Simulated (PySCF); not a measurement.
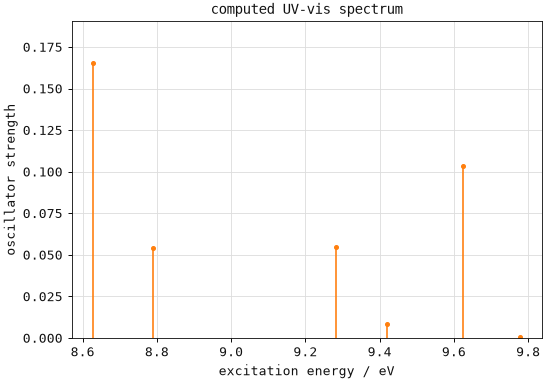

Computed absorption of CH₃ClF₂Si (methyl(difluoro)silyl chloride), SMILES C[Si](F)(F)Cl. Vertical TDDFT excitations, PBE0/def2-SVPD (IEF-PCM chloroform) in PySCF, at a PBE0-D3(BJ)/def2-SVP geometry (no frequency check). Only the first 6 singlet excitations are included.

**Where is the lowest singlet, and is it bright?**

S1 lies at 8.63 eV (144 nm) with f = 0.166, mainly HOMO → LUMO (94 %); it is bright.

**Which of the computed transitions is the brightest, and what character does the calculation give it?**

S1 at 8.63 eV (144 nm), f = 0.166, mainly HOMO → LUMO (94 %).

**List the transitions behind the spectrum.**

```tsv
state	E (eV)	λ (nm)	f	main character
S1	8.63	144	0.166	HOMO → LUMO (94 %)
S2	8.79	141	0.054	HOMO−1 → LUMO (92 %)
S3	9.28	134	0.055	HOMO−2 → LUMO (77 %)
S4	9.42	132	0.008	HOMO → LUMO+2 (95 %)
S5	9.63	129	0.104	HOMO → LUMO+1 (60 %)
S6	9.78	127	0.001	HOMO−1 → LUMO+1 (82 %)
```

Known limits of this run: states above the negative HOMO energy depend on the basis; core orbitals are frozen in the response.

Timing: the TDDFT PBE0/def2-SVPD run behind this (8 atoms in its input) needed 12 s on one thread (processor not recorded).
